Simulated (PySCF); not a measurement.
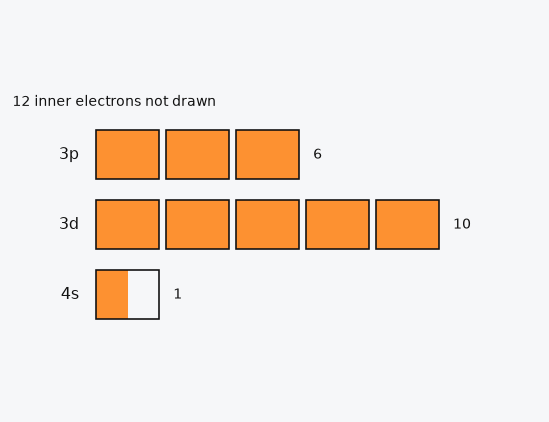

The outer shells of the nominal configuration: a box for each of the 2l + 1 orbitals, shaded by the share of the shell that is filled, with the electron count at the right.

## Run report: Ge³⁺, atomic calculation

Ge³⁺, configuration 1s2 2s2 2p6 3s2 3p6 3d10 4s1, multiplicity 2. Computed at this level: unrestricted wB97X-V, def2-TZVPPD, non-relativistic, point nucleus (PySCF).

## Summary

```tsv
quantity	value
outcome	converged
total energy	−2074.6281 hartree
kinetic energy	2071.5300 hartree
⟨S²⟩	0.750
SCF iterations	6
hardware	1 CPU thread, shared host
CPU time	1.3 s (integrals apart)
```

## Input
```python
from pyscf import gto, scf, dft, mp, cc
import basis_set_exchange as bse
mol = gto.M(atom="Ge 0 0 0", charge=3, spin=1, symmetry="D2h",
            basis=gto.basis.parse(bse.get_basis("def2-TZVPPD", elements=["Ge"], fmt="nwchem")))
mf = dft.UKS(mol, xc="WB97X_V")
mf.irrep_nelec = {'Ag': (6, 5), 'B1g': (1, 1), 'B2g': (1, 1), 'B3g': (1, 1), 'B1u': (2, 2), 'B2u': (2, 2), 'B3u': (2, 2)}
mf.kernel()
```

The script is an equivalent of what the driver set up; the driver started from orbitals of its own, so the log can be shorter than this script's would be, and it computed the properties (radii, ⟨L²⟩, response) afterwards. It held the occupations shell by shell, which the script's counts by irreducible representation don't always enforce.

## Output (extracts)
```
damping factor = 0
level_shift factor = 0
DIIS = <class 'pyscf.scf.diis.CDIIS'>
diis_start_cycle = 1
diis_space = 10
diis_damp = 0
SCF conv_tol = 1e-09
SCF conv_tol_grad = None
number electrons alpha = 15  beta = 14
XC functionals = WB97X_V
    N. Mardirossian and M. Head-Gordon.,  Phys. Chem. Chem. Phys. 16, 9904-9924 (2014)
NLC functional = WB97X_V
cycle= 1 E= -2074.62670965049  delta_E= -0.00505  |g|= 0.111  |ddm|= 0.121
cycle= 2 E= -2074.62705055128  delta_E= -0.000341  |g|= 0.095  |ddm|= 0.0892
cycle= 3 E= -2074.62807831156  delta_E= -0.00103  |g|= 0.00213  |ddm|= 0.0316
cycle= 4 E= -2074.62807946264  delta_E= -1.15e-06  |g|= 0.000118  |ddm|= 0.00551
cycle= 5 E= -2074.62807946755  delta_E= -4.9e-09  |g|= 4.69e-06  |ddm|= 0.000366
cycle= 6 E= -2074.62807946756  delta_E= -1.64e-11  |g|= 4.01e-07  |ddm|= 1.92e-05
converged SCF energy = -2074.62807946756  <S^2> = 0.75014254  2S+1 = 2.0001425
```

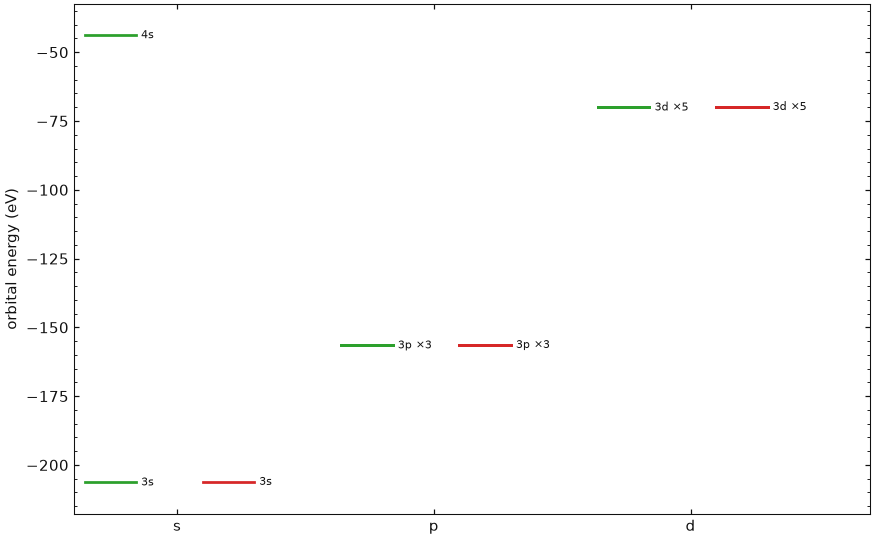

Orbital energies of the mean field, from the top down to −206.4 eV, by angular momentum, α spin at the left of each column and β at the right; ×n counts the orbitals under one label. The highest filled orbital is 4s α at −43.8 eV, the lowest empty one s β at −34.6 eV.
